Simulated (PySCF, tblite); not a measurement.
# C₂H₁₄AsGa₂NSSi, an adsorbate on a surface model (Ga-backed As): infrared bands, interaction energy, NMR shifts, core binding energies and electronic excitations, part 3 of 4

tblite 0.8.0 and PySCF 2.14.0. Atoms count from 0, parts from 1. Earlier steps stand in the parts before.

## Step 7: Ultraviolet spectrum: CAM-B3LYP/def2-SVP

What the job is given:

```
{"job": {"kind": "uv", "xc": "CAM-B3LYP", "basis": "def2-SVP", "nstates": 6, "ntriplets": 2, "ip": false}, "charge": 0, "multiplicity": 1, "parts": [{"atoms": "0-8", "charge": 0, "multiplicity": 1}, {"atoms": "9-21", "charge": 0, "multiplicity": 1}]}
Ga     0.515827    -0.122291     1.432476
As    -1.867432    -0.304743     0.861934
Ga    -0.990313     1.534783    -0.529506
S     -1.441238    -1.686065    -0.867837
H      1.494027    -1.154192     0.636476
H      1.379101     0.713829     2.491473
H     -0.275268     1.093669    -1.903616
H     -1.096300     3.139493    -0.460572
H     -0.201250    -2.068561    -0.512003
Si    -3.603125     2.421149     4.620376
N     -2.168845     2.832014     3.744858
C     -2.294929     3.314654     2.400039
C     -0.995723     2.030857     3.926725
H     -4.489664     3.569115     4.449820
H     -3.157321     2.236478     5.999111
H     -4.251790     1.191673     4.126832
H     -2.492804     2.486807     1.680928
H     -3.119321     4.020456     2.336810
H     -1.372771     3.818697     2.089394
H     -0.112620     2.558210     3.547246
H     -1.071439     1.056278     3.386212
H     -0.850836     1.817520     4.983494
```

Method: TDDFT CAM-B3LYP/def2-SVP, vertical, gas phase, core orbitals frozen in the response.

Log:

```text
coarse grid: 84984 points
cycle   1  E = -6911.7388900884  dE = -1.336e+00  |g| = 7.463e-01  |ddm| = 4.472e+00
cycle   2  E = -6911.7336345919  dE =  5.255e-03  |g| = 8.328e-01  |ddm| = 1.290e+00
cycle   3  E = -6911.8333893022  dE = -9.975e-02  |g| = 5.010e-02  |ddm| = 6.869e-01
cycle   4  E = -6911.8338839289  dE = -4.946e-04  |g| = 2.702e-02  |ddm| = 7.815e-02
cycle   5  E = -6911.8340187768  dE = -1.348e-04  |g| = 7.286e-03  |ddm| = 3.293e-02
cycle   6  E = -6911.8340328813  dE = -1.410e-05  |g| = 1.584e-03  |ddm| = 1.064e-02
cycle   7  E = -6911.8340338951  dE = -1.014e-06  |g| = 5.555e-04  |ddm| = 3.189e-03
final grid: 171944 points
cycle   8  E = -6911.8340017368  dE = -1.592e-07  |g| = 5.336e-04  |ddm| = 2.033e-03
cycle   9  E = -6911.8340017415  dE = -4.751e-09  |g| = 6.146e-04  |ddm| = 1.109e-03
cycle  10  E = -6911.8340018108  dE = -6.924e-08  |g| = 5.078e-05  |ddm| = 5.411e-04
cycle  11  E = -6911.8340018133  dE = -2.554e-09  |g| = 2.970e-05  |ddm| = 1.305e-04
cycle  12  E = -6911.8340018145  dE = -1.150e-09  |g| = 5.969e-06  |ddm| = 1.306e-04
cycle  13  E = -6911.8340018145  dE = -5.457e-11  |g| = 2.886e-06  |ddm| = 2.501e-05
converged SCF energy = -6911.8340018145

Static polarisability (au): isotropic 159.418, principal 144.886 150.303 183.065

Singlet excitations
state   eV       nm        f      main configurations
  1   2.8262    438.7   0.01030   H-1->L 0.84, H->L 0.11
  2   3.4884    355.4   0.01072   H->L 0.85, H-1->L 0.11
  3   3.6987    335.2   0.00665   H-2->L 0.90
  4   3.8229    324.3   0.00103   H-3->L 0.85
  5   4.1883    296.0   0.00084   H-4->L 0.90
  6   4.4301    279.9   0.00281   H-1->L+1 0.82, H->L+1 0.08

Triplet excitations (Tamm-Dancoff, eV): 2.3862 3.1886

== part 1 alone, relaxed ==
coarse grid: 40840 points
cycle   1  E = -6486.1694914974  dE = -1.659e+00  |g| = 6.795e-01  |ddm| = 3.012e+00
cycle   2  E = -6486.1664794254  dE =  3.012e-03  |g| = 7.588e-01  |ddm| = 1.069e+00
cycle   3  E = -6486.2404784082  dE = -7.400e-02  |g| = 3.752e-02  |ddm| = 5.561e-01
cycle   4  E = -6486.2407674017  dE = -2.890e-04  |g| = 1.882e-02  |ddm| = 5.844e-02
cycle   5  E = -6486.2408363527  dE = -6.895e-05  |g| = 5.144e-03  |ddm| = 2.786e-02
cycle   6  E = -6486.2408444577  dE = -8.105e-06  |g| = 1.270e-03  |ddm| = 9.259e-03
final grid: 78264 points
cycle   7  E = -6486.2407511637  dE = -4.608e-07  |g| = 1.250e-03  |ddm| = 4.124e-03
cycle   8  E = -6486.2407511386  dE =  2.513e-08  |g| = 1.536e-03  |ddm| = 3.530e-03
cycle   9  E = -6486.2407517068  dE = -5.682e-07  |g| = 1.341e-04  |ddm| = 1.806e-03
cycle  10  E = -6486.2407517175  dE = -1.076e-08  |g| = 5.136e-05  |ddm| = 2.376e-04
cycle  11  E = -6486.2407517233  dE = -5.806e-09  |g| = 2.747e-05  |ddm| = 2.944e-04
cycle  12  E = -6486.2407517237  dE = -3.602e-10  |g| = 5.734e-06  |ddm| = 6.087e-05
converged SCF energy = -6486.2407517237

Static polarisability (au): isotropic 103.829, principal 89.451 107.019 115.018

Singlet excitations
state   eV       nm        f      main configurations
  1   2.8257    438.8   0.01123   H->L 0.96
  2   3.5750    346.8   0.00586   H-1->L 0.95
  3   4.0017    309.8   0.00252   H-2->L 0.87, H-3->L 0.08
  4   4.2828    289.5   0.00047   H-3->L 0.85
  5   4.3664    284.0   0.00265   H->L+1 0.93
  6   5.0145    247.3   0.00407   H-4->L 0.86

Triplet excitations (Tamm-Dancoff, eV): 2.3902 3.1159

== part 2 alone, relaxed ==
coarse grid: 10440 points
cycle   1  E = -425.5204711971  dE =  2.220e-01  |g| = 2.931e-01  |ddm| = 3.280e+00
cycle   2  E = -425.5216184627  dE = -1.147e-03  |g| = 3.059e-01  |ddm| = 5.776e-01
cycle   3  E = -425.5419470432  dE = -2.033e-02  |g| = 3.841e-02  |ddm| = 3.038e-01
cycle   4  E = -425.5422646223  dE = -3.176e-04  |g| = 9.134e-03  |ddm| = 4.192e-02
cycle   5  E = -425.5422842984  dE = -1.968e-05  |g| = 2.825e-03  |ddm| = 1.149e-02
cycle   6  E = -425.5422862275  dE = -1.929e-06  |g| = 3.360e-04  |ddm| = 2.942e-03
final grid: 93688 points
cycle   7  E = -425.6014082616  dE = -1.714e-05  |g| = 2.827e-03  |ddm| = 1.267e-02
cycle   8  E = -425.6014085895  dE = -3.279e-07  |g| = 2.656e-03  |ddm| = 5.668e-03
cycle   9  E = -425.6014103416  dE = -1.752e-06  |g| = 3.180e-04  |ddm| = 2.676e-03
cycle  10  E = -425.6014103603  dE = -1.869e-08  |g| = 1.137e-04  |ddm| = 3.206e-04
cycle  11  E = -425.6014103630  dE = -2.698e-09  |g| = 1.649e-05  |ddm| = 1.049e-04
cycle  12  E = -425.6014103631  dE = -7.424e-11  |g| = 1.948e-06  |ddm| = 2.354e-05
converged SCF energy = -425.6014103631

Static polarisability (au): isotropic 52.350, principal 46.845 53.238 56.968

Singlet excitations
state   eV       nm        f      main configurations
  1   6.0556    204.7   0.01384   H->L 0.98
  2   7.1880    172.5   0.00136   H->L+1 0.98
  3   7.4854    165.6   0.05460   H->L+2 0.97
  4   8.2048    151.1   0.17786   H->L+3 0.90
  5   8.5398    145.2   0.03543   H->L+5 0.89
  6   8.6512    143.3   0.00009   H->L+4 0.98

Triplet excitations (Tamm-Dancoff, eV): 5.7535 7.0065
```

It took 2.4 min on 1 thread of Arm Neoverse V2, shared host; peak memory 1.5 GiB.

Frontier orbitals and where they lie:

| orbital | eV | atoms |
| --- | --- | --- |
| HOMO−3 | -9.18 | H6 29 %, Ga2 29 %, As1 21 % |
| HOMO−2 | -9.00 | As1 52 %, Ga0 22 %, Ga2 7 % |
| HOMO−1 | -7.86 | S3 52 %, As1 16 %, Ga2 12 % |
| HOMO | -7.75 | N10 56 %, S3 6 %, Si9 5 % |
| LUMO | -2.19 | Ga0 44 %, Ga2 42 %, As1 11 % |
| LUMO+1 | 0.09 | As1 38 %, S3 27 %, Ga0 12 % |
| LUMO+2 | 0.24 | Ga0 34 %, As1 34 %, Ga2 16 % |

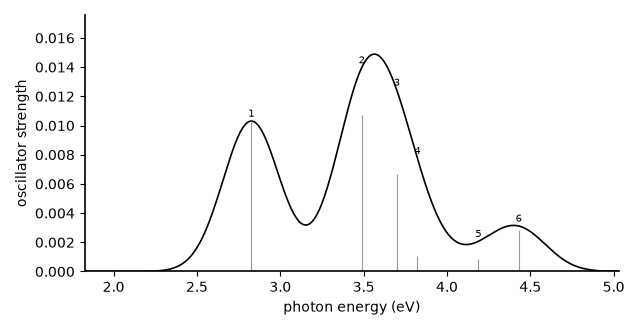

Absorption spectrum from the 6 singlet states computed; above the last one it falls off for lack of states. Lines are broadened to a width of 0.40 eV (Gaussian).

Further results of this job:

| property | computed |
| --- | --- |
| dipole moment (D) | 1.36 |
| polarisability (Å³) | 23.62 |
| HOMO–LUMO gap (eV) | 5.57 |
| −ε(HOMO) (eV) | 7.75 |

Against the parts alone, each relaxed by itself:

| part | S1 alone (eV) | f | α alone (Å³) |
| --- | --- | --- | --- |
| 1 | 2.83 | 0.011 | 15.39 |
| 2 | 6.06 | 0.014 | 7.76 |

## Step 8: Counterpoise and decomposition: PBE0/def2-SVPD

Settings changed since step 7:

```diff
@@ -1,2 +1,2 @@
-{"job": {"kind": "uv", "xc": "CAM-B3LYP", "basis": "def2-SVP", "nstates": 6, "ntriplets": 2, "ip": false}, "charge": 0, "multiplicity": 1, "parts": [{"atoms": "0-8", "charge": 0, "multiplicity": 1}, {"atoms": "9-21", "charge": 0, "multiplicity": 1}]}
+{"job": {"kind": "inter", "xc": "PBE0", "basis": "def2-SVPD"}, "charge": 0, "multiplicity": 1, "parts": [{"atoms": "0-8", "charge": 0, "multiplicity": 1}, {"atoms": "9-21", "charge": 0, "multiplicity": 1}]}
 Ga     0.515827    -0.122291     1.432476
```

Method: PBE0/def2-SVPD interaction energy, counterpoise and uncorrected, gas phase.

Log:

```text
part 1, own basis, geometry of the cluster
coarse grid: 40840 points
cycle   1  E = -6484.9174111069  dE = -1.608e+00  |g| = 6.733e-01  |ddm| = 3.439e+00
cycle   2  E = -6484.8615054248  dE =  5.591e-02  |g| = 8.810e-01  |ddm| = 1.533e+00
cycle   3  E = -6484.9774400944  dE = -1.159e-01  |g| = 7.865e-02  |ddm| = 1.009e+00
cycle   4  E = -6484.9794249188  dE = -1.985e-03  |g| = 2.639e-02  |ddm| = 1.547e-01
cycle   5  E = -6484.9796608967  dE = -2.360e-04  |g| = 6.047e-03  |ddm| = 5.304e-02
cycle   6  E = -6484.9796722796  dE = -1.138e-05  |g| = 3.030e-03  |ddm| = 1.378e-02
cycle   7  E = -6484.9796753093  dE = -3.030e-06  |g| = 4.462e-04  |ddm| = 4.496e-03
final grid: 78264 points
cycle   8  E = -6484.9796883213  dE = -3.728e-08  |g| = 5.021e-04  |ddm| = 2.717e-03
cycle   9  E = -6484.9796882697  dE =  5.163e-08  |g| = 6.694e-04  |ddm| = 1.493e-03
cycle  10  E = -6484.9796883783  dE = -1.087e-07  |g| = 5.937e-05  |ddm| = 8.958e-04
cycle  11  E = -6484.9796883796  dE = -1.283e-09  |g| = 1.099e-05  |ddm| = 1.020e-04
cycle  12  E = -6484.9796883796  dE = -1.728e-11  |g| = 4.770e-06  |ddm| = 2.491e-05
converged SCF energy = -6484.9796883796

part 2, own basis, geometry of the cluster
coarse grid: 10440 points
cycle   1  E = -425.3191593614  dE =  1.397e-01  |g| = 3.112e-01  |ddm| = 4.316e+00
cycle   2  E = -425.2981378686  dE =  2.102e-02  |g| = 4.370e-01  |ddm| = 1.161e+00
cycle   3  E = -425.3440492258  dE = -4.591e-02  |g| = 4.978e-02  |ddm| = 6.512e-01
cycle   4  E = -425.3444930977  dE = -4.439e-04  |g| = 1.892e-02  |ddm| = 6.593e-02
cycle   5  E = -425.3445728962  dE = -7.980e-05  |g| = 3.825e-03  |ddm| = 2.424e-02
cycle   6  E = -425.3445761736  dE = -3.277e-06  |g| = 5.347e-04  |ddm| = 8.069e-03
final grid: 93688 points
cycle   7  E = -425.3954092930  dE = -1.737e-05  |g| = 6.567e-03  |ddm| = 5.987e-02
cycle   8  E = -425.3954016525  dE =  7.640e-06  |g| = 8.611e-03  |ddm| = 1.936e-02
cycle   9  E = -425.3954202842  dE = -1.863e-05  |g| = 1.017e-03  |ddm| = 1.078e-02
cycle  10  E = -425.3954205020  dE = -2.178e-07  |g| = 1.071e-04  |ddm| = 1.148e-03
cycle  11  E = -425.3954205045  dE = -2.441e-09  |g| = 2.440e-05  |ddm| = 2.058e-04
cycle  12  E = -425.3954205046  dE = -1.536e-10  |g| = 5.477e-06  |ddm| = 6.588e-05
converged SCF energy = -425.3954205046

part 1, own basis, relaxed alone
coarse grid: 40840 points
cycle   1  E = -6484.9209533877  dE = -1.626e+00  |g| = 6.704e-01  |ddm| = 3.413e+00
cycle   2  E = -6484.8724364526  dE =  4.852e-02  |g| = 8.662e-01  |ddm| = 1.484e+00
cycle   3  E = -6484.9805310151  dE = -1.081e-01  |g| = 6.983e-02  |ddm| = 9.563e-01
cycle   4  E = -6484.9819392481  dE = -1.408e-03  |g| = 2.593e-02  |ddm| = 1.375e-01
cycle   5  E = -6484.9821570894  dE = -2.178e-04  |g| = 6.422e-03  |ddm| = 5.286e-02
cycle   6  E = -6484.9821707520  dE = -1.366e-05  |g| = 2.921e-03  |ddm| = 1.404e-02
cycle   7  E = -6484.9821736239  dE = -2.872e-06  |g| = 4.029e-04  |ddm| = 4.231e-03
final grid: 78264 points
cycle   8  E = -6484.9820851985  dE = -3.118e-08  |g| = 4.478e-04  |ddm| = 1.970e-03
cycle   9  E = -6484.9820851641  dE =  3.445e-08  |g| = 5.529e-04  |ddm| = 1.348e-03
cycle  10  E = -6484.9820852518  dE = -8.774e-08  |g| = 5.447e-05  |ddm| = 7.751e-04
cycle  11  E = -6484.9820852527  dE = -8.549e-10  |g| = 9.732e-06  |ddm| = 8.137e-05
converged SCF energy = -6484.9820852527

part 2, own basis, relaxed alone
coarse grid: 10440 points
cycle   1  E = -425.3211598759  dE =  1.392e-01  |g| = 3.053e-01  |ddm| = 4.391e+00
cycle   2  E = -425.3025486979  dE =  1.861e-02  |g| = 4.210e-01  |ddm| = 9.836e-01
cycle   3  E = -425.3449667521  dE = -4.242e-02  |g| = 5.146e-02  |ddm| = 5.518e-01
cycle   4  E = -425.3454469673  dE = -4.802e-04  |g| = 1.937e-02  |ddm| = 6.682e-02
cycle   5  E = -425.3455304310  dE = -8.346e-05  |g| = 3.701e-03  |ddm| = 2.481e-02
cycle   6  E = -425.3455335050  dE = -3.074e-06  |g| = 5.402e-04  |ddm| = 7.240e-03
final grid: 93688 points
cycle   7  E = -425.3965225771  dE = -2.102e-05  |g| = 6.500e-03  |ddm| = 7.285e-02
cycle   8  E = -425.3965153908  dE =  7.186e-06  |g| = 8.458e-03  |ddm| = 1.772e-02
cycle   9  E = -425.3965332225  dE = -1.783e-05  |g| = 1.027e-03  |ddm| = 9.862e-03
cycle  10  E = -425.3965334455  dE = -2.231e-07  |g| = 1.229e-04  |ddm| = 1.118e-03
cycle  11  E = -425.3965334488  dE = -3.289e-09  |g| = 2.791e-05  |ddm| = 2.239e-04
cycle  12  E = -425.3965334490  dE = -2.090e-10  |g| = 6.189e-06  |ddm| = 6.679e-05
converged SCF energy = -425.3965334490

cluster
final grid: 171944 points
cycle   1  E = -6910.3732977503  dE = -7.495e-03  |g| = 3.736e-02  |ddm| = 2.069e+00
cycle   2  E = -6910.3731431825  dE =  1.546e-04  |g| = 4.482e-02  |ddm| = 1.802e-01
cycle   3  E = -6910.3737772196  dE = -6.340e-04  |g| = 8.409e-03  |ddm| = 8.914e-02
cycle   4  E = -6910.3737940907  dE = -1.687e-05  |g| = 1.600e-03  |ddm| = 1.315e-02
cycle   5  E = -6910.3737947578  dE = -6.672e-07  |g| = 6.365e-04  |ddm| = 4.774e-03
cycle   6  E = -6910.3737948812  dE = -1.234e-07  |g| = 1.812e-04  |ddm| = 1.509e-03
cycle   7  E = -6910.3737948920  dE = -1.077e-08  |g| = 7.362e-05  |ddm| = 4.475e-04
cycle   8  E = -6910.3737948934  dE = -1.382e-09  |g| = 1.689e-05  |ddm| = 1.241e-04
cycle   9  E = -6910.3737948934  dE = -8.004e-11  |g| = 5.938e-06  |ddm| = 4.308e-05
converged SCF energy = -6910.3737948934

part 1 in the basis of the cluster
final grid: 171944 points
cycle   1  E = -6484.9810802359  dE = -1.409e-03  |g| = 2.365e-03  |ddm| = 1.171e+00
cycle   2  E = -6484.9810821825  dE = -1.947e-06  |g| = 1.250e-03  |ddm| = 5.343e-02
cycle   3  E = -6484.9810825009  dE = -3.184e-07  |g| = 5.111e-04  |ddm| = 4.601e-03
cycle   4  E = -6484.9810825718  dE = -7.091e-08  |g| = 2.300e-04  |ddm| = 1.341e-03
cycle   5  E = -6484.9810825800  dE = -8.244e-09  |g| = 2.330e-05  |ddm| = 3.437e-04
cycle   6  E = -6484.9810825802  dE = -1.401e-10  |g| = 9.169e-06  |ddm| = 6.757e-05
converged SCF energy = -6484.9810825802

part 2 in the basis of the cluster
final grid: 171944 points
cycle   1  E = -425.3962315094  dE = -8.209e-04  |g| = 1.726e-03  |ddm| = 1.553e+00
cycle   2  E = -425.3962334597  dE = -1.950e-06  |g| = 7.357e-04  |ddm| = 6.205e-02
cycle   3  E = -425.3962334710  dE = -1.133e-08  |g| = 7.513e-04  |ddm| = 4.008e-03
cycle   4  E = -425.3962335907  dE = -1.197e-07  |g| = 7.496e-05  |ddm| = 1.096e-03
cycle   5  E = -425.3962335921  dE = -1.427e-09  |g| = 1.431e-05  |ddm| = 1.367e-04
cycle   6  E = -425.3962335922  dE = -5.798e-11  |g| = 4.938e-06  |ddm| = 4.083e-05
converged SCF energy = -425.3962335922

Interaction energy (kcal/mol)
  counterpoise        2.210
  uncorrected         0.808
  dispersion part     0.000
  deformation         2.202
  binding             4.412

Decomposition of the uncorrected value (kcal/mol)
  electrostatic      -5.114
  Pauli              10.937
  orbital            -5.015
  dispersion          0.000

Charge of each part in the cluster: -0.024 0.024
```

It took 2.6 min on 1 thread of Arm Neoverse V2, shared host; peak memory 0.92 GiB.

Counterpoise interaction energy: 2.21 kcal/mol.

## Step 9: Interaction energy: minimum 2 of the search, PBE0-D3(BJ)/def2-SVPD

What the job is given:

```
{"job": {"kind": "inter", "xc": "PBE0", "basis": "def2-SVPD", "disp": "d3bj"}, "charge": 0, "multiplicity": 1, "parts": [{"atoms": "0-8", "charge": 0, "multiplicity": 1}, {"atoms": "9-21", "charge": 0, "multiplicity": 1}]}
Ga     0.756853    -0.512178     0.765985
As    -1.561541    -1.164860     0.285898
Ga    -1.217698     1.001353    -0.810421
S     -0.947912    -1.991818    -1.740319
H      1.922431    -1.100929    -0.194204
H      1.368465     0.348502     1.976769
H     -0.146814     1.091771    -2.003840
H     -1.807699     2.454167    -0.483466
H      0.347655    -2.234651    -1.481582
Si    -5.101264    -1.335923    -1.683551
N     -4.539376    -0.258796    -2.911512
C     -3.802122     0.915101    -2.588836
C     -4.173842    -0.786373    -4.204690
H     -4.120191    -2.338021    -1.208940
H     -6.236431    -2.017805    -2.303765
H     -5.482443    -0.457994    -0.574204
H     -3.949143     1.688851    -3.348814
H     -4.108148     1.311977    -1.616324
H     -2.695446     0.714815    -2.549383
H     -3.124779    -1.109875    -4.219058
H     -4.308834    -0.019969    -4.971752
H     -4.804110    -1.638426    -4.443711
```

With the program's defaults for keys left out, this is: PBE0-D3(BJ)/def2-SVPD interaction energy, counterpoise and uncorrected, gas phase.

Log:

```text
part 1, own basis, geometry of the cluster
coarse grid: 40840 points
cycle   1  E = -6484.9222298549  dE = -1.598e+00  |g| = 6.694e-01  |ddm| = 3.462e+00
cycle   2  E = -6484.8743689485  dE =  4.786e-02  |g| = 8.647e-01  |ddm| = 1.489e+00
cycle   3  E = -6484.9798017992  dE = -1.054e-01  |g| = 7.165e-02  |ddm| = 9.517e-01
cycle   4  E = -6484.9814130802  dE = -1.611e-03  |g| = 2.511e-02  |ddm| = 1.413e-01
cycle   5  E = -6484.9816352586  dE = -2.222e-04  |g| = 4.822e-03  |ddm| = 4.789e-02
cycle   6  E = -6484.9816419733  dE = -6.715e-06  |g| = 1.745e-03  |ddm| = 9.642e-03
final grid: 78264 points
cycle   7  E = -6484.9816364275  dE =  1.002e-06  |g| = 2.548e-03  |ddm| = 6.286e-03
cycle   8  E = -6484.9816336773  dE =  2.750e-06  |g| = 3.982e-03  |ddm| = 9.300e-03
cycle   9  E = -6484.9816385031  dE = -4.826e-06  |g| = 2.670e-04  |ddm| = 5.738e-03
cycle  10  E = -6484.9816385224  dE = -1.936e-08  |g| = 4.493e-05  |ddm| = 4.196e-04
cycle  11  E = -6484.9816385228  dE = -4.084e-10  |g| = 5.537e-06  |ddm| = 5.603e-05
converged SCF energy = -6484.9816385228

part 2, own basis, geometry of the cluster
coarse grid: 10440 points
cycle   1  E = -425.3197882555  dE =  1.366e-01  |g| = 3.087e-01  |ddm| = 4.320e+00
cycle   2  E = -425.2993902625  dE =  2.040e-02  |g| = 4.321e-01  |ddm| = 1.077e+00
cycle   3  E = -425.3442274909  dE = -4.484e-02  |g| = 5.026e-02  |ddm| = 6.022e-01
cycle   4  E = -425.3446814347  dE = -4.539e-04  |g| = 1.911e-02  |ddm| = 6.554e-02
cycle   5  E = -425.3447628182  dE = -8.138e-05  |g| = 3.761e-03  |ddm| = 2.426e-02
cycle   6  E = -425.3447659814  dE = -3.163e-06  |g| = 5.372e-04  |ddm| = 7.622e-03
final grid: 93688 points
cycle   7  E = -425.3956977235  dE = -1.995e-05  |g| = 6.579e-03  |ddm| = 7.079e-02
cycle   8  E = -425.3956900849  dE =  7.639e-06  |g| = 8.641e-03  |ddm| = 1.938e-02
cycle   9  E = -425.3957087901  dE = -1.871e-05  |g| = 1.029e-03  |ddm| = 1.033e-02
cycle  10  E = -425.3957090135  dE = -2.233e-07  |g| = 1.311e-04  |ddm| = 1.133e-03
cycle  11  E = -425.3957090171  dE = -3.575e-09  |g| = 2.778e-05  |ddm| = 2.287e-04
cycle  12  E = -425.3957090173  dE = -2.022e-10  |g| = 6.463e-06  |ddm| = 7.313e-05
converged SCF energy = -425.3957090173

part 1, own basis, relaxed alone: E = -6484.9820852527 (as before)

part 2, own basis, relaxed alone: E = -425.3965334490 (as before)

cluster
final grid: 171944 points
cycle   1  E = -6910.3816356728  dE = -1.246e-02  |g| = 5.040e-02  |ddm| = 1.807e+00
cycle   2  E = -6910.3814934098  dE =  1.423e-04  |g| = 6.012e-02  |ddm| = 2.639e-01
cycle   3  E = -6910.3825728344  dE = -1.079e-03  |g| = 1.126e-02  |ddm| = 1.165e-01
cycle   4  E = -6910.3825974976  dE = -2.466e-05  |g| = 3.052e-03  |ddm| = 1.877e-02
cycle   5  E = -6910.3825999154  dE = -2.418e-06  |g| = 1.206e-03  |ddm| = 8.007e-03
cycle   6  E = -6910.3826003660  dE = -4.507e-07  |g| = 3.674e-04  |ddm| = 2.510e-03
cycle   7  E = -6910.3826003927  dE = -2.666e-08  |g| = 7.558e-05  |ddm| = 6.654e-04
cycle   8  E = -6910.3826003943  dE = -1.666e-09  |g| = 2.366e-05  |ddm| = 1.950e-04
cycle   9  E = -6910.3826003945  dE = -1.783e-10  |g| = 1.256e-05  |ddm| = 6.719e-05
converged SCF energy = -6910.3826003945

part 1 in the basis of the cluster
final grid: 171944 points
cycle   1  E = -6484.9832825536  dE = -1.641e-03  |g| = 2.886e-03  |ddm| = 1.180e+00
cycle   2  E = -6484.9832853215  dE = -2.768e-06  |g| = 1.664e-03  |ddm| = 5.019e-02
cycle   3  E = -6484.9832859942  dE = -6.727e-07  |g| = 6.677e-04  |ddm| = 5.334e-03
cycle   4  E = -6484.9832861279  dE = -1.337e-07  |g| = 2.427e-04  |ddm| = 1.701e-03
cycle   5  E = -6484.9832861413  dE = -1.343e-08  |g| = 4.202e-05  |ddm| = 3.815e-04
cycle   6  E = -6484.9832861417  dE = -3.738e-10  |g| = 1.189e-05  |ddm| = 8.953e-05
converged SCF energy = -6484.9832861417

part 2 in the basis of the cluster
final grid: 171944 points
cycle   1  E = -425.3965581504  dE = -8.434e-04  |g| = 1.752e-03  |ddm| = 1.173e+00
cycle   2  E = -425.3965601791  dE = -2.029e-06  |g| = 6.185e-04  |ddm| = 4.912e-02
cycle   3  E = -425.3965601794  dE = -2.818e-10  |g| = 6.780e-04  |ddm| = 3.439e-03
cycle   4  E = -425.3965602776  dE = -9.820e-08  |g| = 8.098e-05  |ddm| = 9.577e-04
cycle   5  E = -425.3965602791  dE = -1.585e-09  |g| = 1.668e-05  |ddm| = 1.571e-04
cycle   6  E = -425.3965602792  dE = -7.253e-11  |g| = 5.491e-06  |ddm| = 2.975e-05
converged SCF energy = -425.3965602792

Interaction energy (kcal/mol)
  counterpoise       -6.148
  uncorrected        -7.711
  dispersion part    -4.420
  deformation         0.680
  binding            -5.469

Decomposition of the uncorrected value (kcal/mol)
  electrostatic      -5.275
  Pauli              10.411
  orbital            -8.427
  dispersion         -4.420

Charge of each part in the cluster: -0.049 0.049
```

Run time: 2.3 min. Hardware: 1 thread of Arm Neoverse V2, shared host; peak memory 0.92 GiB.

Counterpoise interaction energy: -6.15 kcal/mol.

## Step 10: Side by side

Energies in kcal/mol, with wall time:

| run | counterpoise | BSSE | electrostatic | Pauli | orbital | dispersion | time |
| --- | --- | --- | --- | --- | --- | --- | --- |
| PBE0-D3(BJ)/def2-SVPD | -1.72 | 1.40 | -5.11 | 10.94 | -5.01 | -3.93 | 2.8 min |
| PBE0/def2-SVPD | 2.21 | 1.40 | -5.11 | 10.94 | -5.01 | – | 2.6 min |
| minimum 2 of the search, PBE0-D3(BJ)/def2-SVPD | -6.15 | 1.56 | -5.27 | 10.41 | -8.43 | -4.42 | 2.3 min |

(Continued in part 4 of 4.)
